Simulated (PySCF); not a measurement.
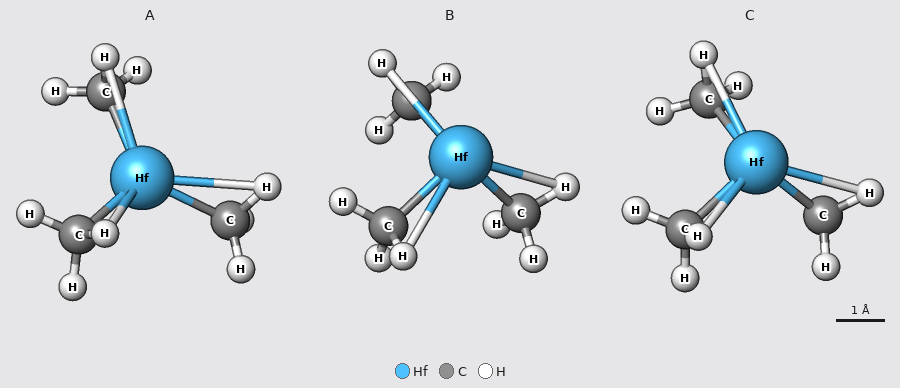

3 geometries from one relaxation of C$_{3}$H$_{9}$Hf (charge +1), in shuffled order. A ball-and-stick model, seen at a tilt.

The start is a saddle point found before, displaced along its imaginary mode.

Level of theory: RKS PBE0, Hf def2-SVP with ECP60, C def2-SVP, H def2-SVP; non-relativistic Hamiltonian with scalar-relativistic core potentials; density fitting (PySCF 2.14.0). (symmetry kept (C3))

Order the frames from highest to lowest energy.

Answer. A, C, B. They are steps 0, 5, 28, at +0.648 eV, +0.091 eV relative to the last. The largest moves after the best rigid fit, 0.95 Å, are those of H atoms. Largest moves by element: H 0.95 Å, Hf 0.91 Å, C 0.29 Å. Near-neighbour distances that change, for instance: H–Hf 2.635 → 2.731 Å, C–Hf 2.172 → 2.139 Å, C–H 1.135 → 1.108 Å. Among the angles between lasting bonds that change: C–Hf–C 119.2° → 100.0°, Hf–C–H 101.0° → 110.5°, Hf–C–H 118.8° → 111.8°. The energy falls by 0.648 eV in 28 geometry steps. Largest force component: 0.58 eV/Å at the start, 0.0037 eV/Å at the end. The forces were under the threshold at step 20 (counted from 0), but the run went on from there. The run took 2 min on 2 threads of Arm Neoverse V2, with other jobs on the host, peak memory 2.3 GiB.
